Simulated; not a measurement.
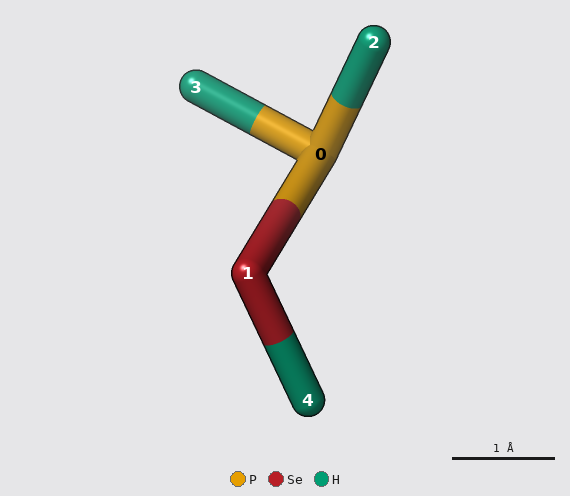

Starting geometry of the run. Atoms are numbered from 0, in the order of the input.

The calculation was set up as follows.

```yaml
crystal:
  periodic: [false, false, false]
  atoms:
    - {symbol: P, position_ang: [-0.755343, -0.279283, 0.276993]}
    - {symbol: Se, position_ang: [1.196903, 0.640715, -0.402714]}
    - {symbol: H, position_ang: [-0.187621, -1.390632, 0.952994]}
    - {symbol: H, position_ang: [-1.003654, -1.029635, -0.901863]}
    - {symbol: H, position_ang: [0.799615, 1.985235, 0.033189]}
basis:
  gaussian: {orbitals: "6-31G*"}
magnetization: {spin_polarized: true, initial_magnetization: 0}
hamiltonian: {xc: {name: PBE}, dispersion: d4}
md: {timestep: 1 fs, n_steps: 30, ensemble: nve, temperature: 300, initial_velocities: maxwell_boltzmann, seed: 729}
```

Command:

```sh
dft run in.yaml --threads 2 --pin off --events-out ev --progress --plain --max-ram 4352MiB
```

Result (its end):

```
mean field -74664.52519071 eV, -2743.8706913258 hartree, gradient 1.3e-5 eV, S^2 0.000000; 0 other end points of the search recorded, 0 dependent functions left out
the calculation of the forces begins
reference -74664.52521890 eV, -2743.8706923618 hartree; 26, 26 occupied and 34, 34 virtual orbitals, 718 factors
md step    28: t =    28.00 fs  T =   210.9 K  F+E_penalty+E_count = -74664.61574978 eV  E_kin = 0.081771 eV  conserved = -74664.53397844 eV  (28 SCF iters, 3 dispersion substeps)
these checks for a lower state are left out or cut short: starts, cluster_reference, orbital_swaps, neighbouring_geometries, increment
718 factors; their error is unknown
mean field -74664.52309196 eV, -2743.8706141979 hartree, gradient 1.4e-5 eV, S^2 0.000000; 0 other end points of the search recorded, 0 dependent functions left out
the calculation of the forces begins
reference -74664.52312013 eV, -2743.8706152332 hartree; 26, 26 occupied and 34, 34 virtual orbitals, 718 factors
md step    29: t =    29.00 fs  T =   206.2 K  F+E_penalty+E_count = -74664.61364123 eV  E_kin = 0.079947 eV  conserved = -74664.53369450 eV  (29 SCF iters, 3 dispersion substeps)
these checks for a lower state are left out or cut short: starts, cluster_reference, orbital_swaps, neighbouring_geometries, increment
718 factors; their error is unknown
mean field -74664.50378927 eV, -2743.8699048371 hartree, gradient 1.4e-5 eV, S^2 0.000000; 0 other end points of the search recorded, 0 dependent functions left out
the calculation of the forces begins
reference -74664.50381741 eV, -2743.8699058714 hartree; 26, 26 occupied and 34, 34 virtual orbitals, 718 factors
718 factors; their error is unknown
mean field -74664.50378927 eV, -2743.8699048371 hartree, gradient 1.4e-5 eV, S^2 0.000000; 1 other end points of the search recorded, 0 dependent functions left out
the calculation of the forces begins
reference -74664.50381741 eV, -2743.8699058714 hartree; 26, 26 occupied and 34, 34 virtual orbitals, 718 factors
md step    30: t =    30.00 fs  T =   159.3 K  F+E_penalty+E_count = -74664.59432118 eV  E_kin = 0.061781 eV  conserved = -74664.53254062 eV  (26 SCF iters, 3 dispersion substeps)
Total energy: -74664.59434932 eV, -2743.8732328577 hartree
Atom 0 at    -0.824469    -0.311878     0.293962 Å, force     0.097225     0.603749    -1.032745 eV/Å
Atom 1 at     1.221713     0.656480    -0.416833 Å, force    -0.359419    -0.979958    -0.197221 eV/Å
Atom 2 at    -0.315163    -1.302338     1.144873 Å, force     0.380329    -0.590657     0.423227 eV/Å
Atom 3 at    -0.907412    -1.233415    -0.843010 Å, force     0.080203     0.364737     0.427164 eV/Å
Atom 4 at     1.011339     1.867215     0.367128 Å, force    -0.198338     0.602129     0.379575 eV/Å
Dipole moment:    -0.069719    -0.111803     0.106919 e Å
```

The calculation finished and met its thresholds.

Timing: the run behind this (5 atoms in its input) needed 34 s of wall time on 2 threads of Intel Xeon Platinum 8259CL. The host was shared, and the program was a development build.
